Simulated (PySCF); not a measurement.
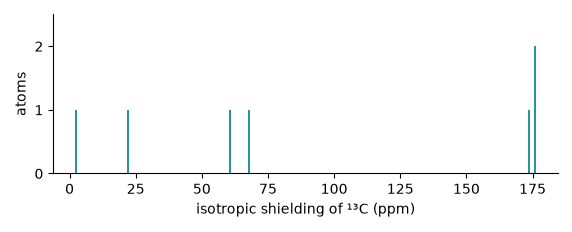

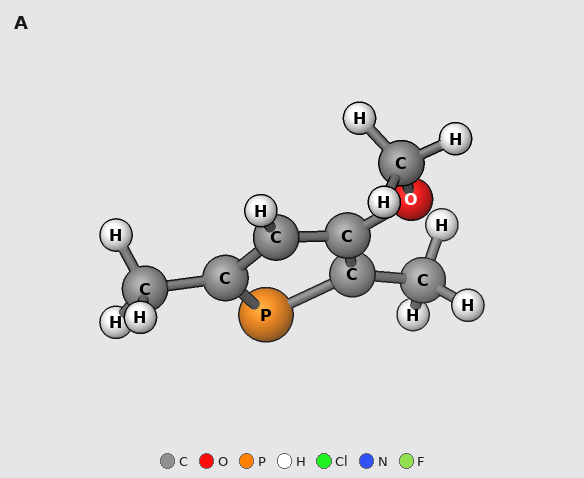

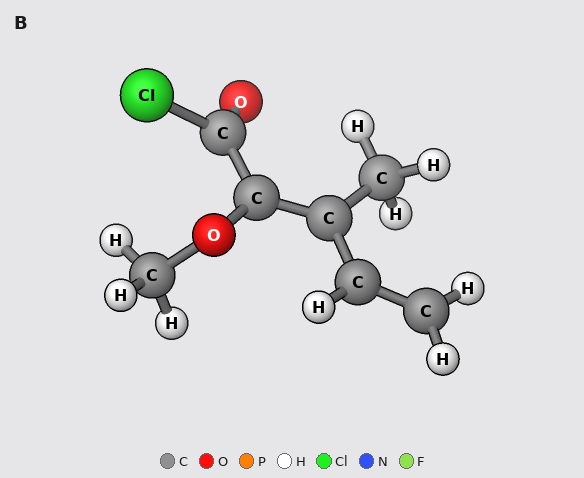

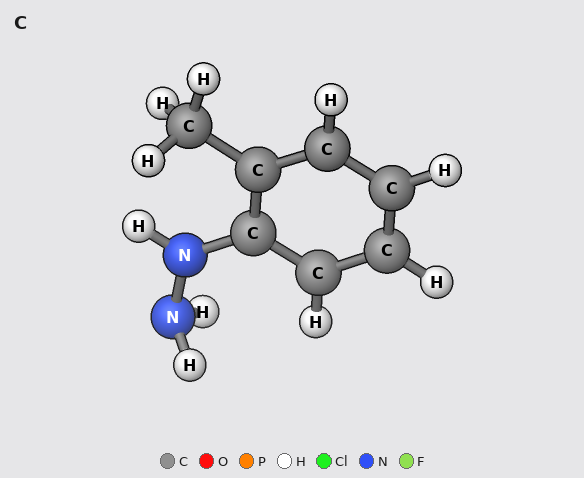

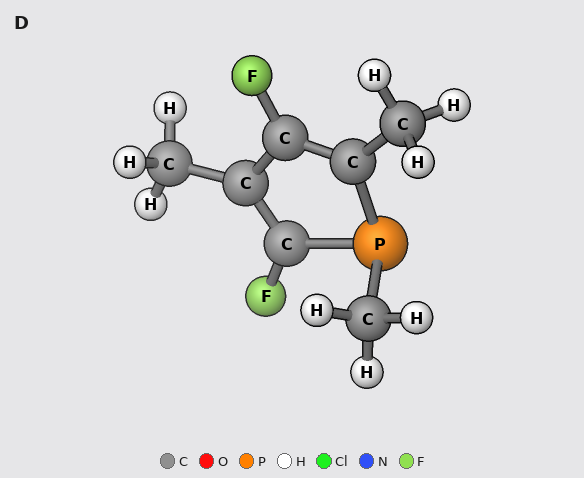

The sticks are computed shieldings of one of the molecules, for one fixed geometry (GFN2-xTB) with near-equal lines merged to their mean. Low shielding means a high chemical shift. Method: GIAO PBE0/pcSseg-1 NMR shielding, non-relativistic, gas phase (PySCF 2.14.0).

Match the spectrum to a structure.

D, `Cc1c(F)c(C)p(C)c1F`. Its 7 C atoms give lines at 2.5, 22.0, 60.7, 67.8, 173.7, 175.9 (2 atoms) ppm.

The geometry is semi-empirical. Around P such bond lengths and angles can be off by a tenth of an ångström or more and by several degrees, and values that hang on the shape move with them.

Time and hardware: 4 timed runs behind this (PBE0/pcSseg-1 NMR shielding; inputs of 19 atoms) took 92 s to 2.3 min of wall time each, on one thread (processor not recorded).
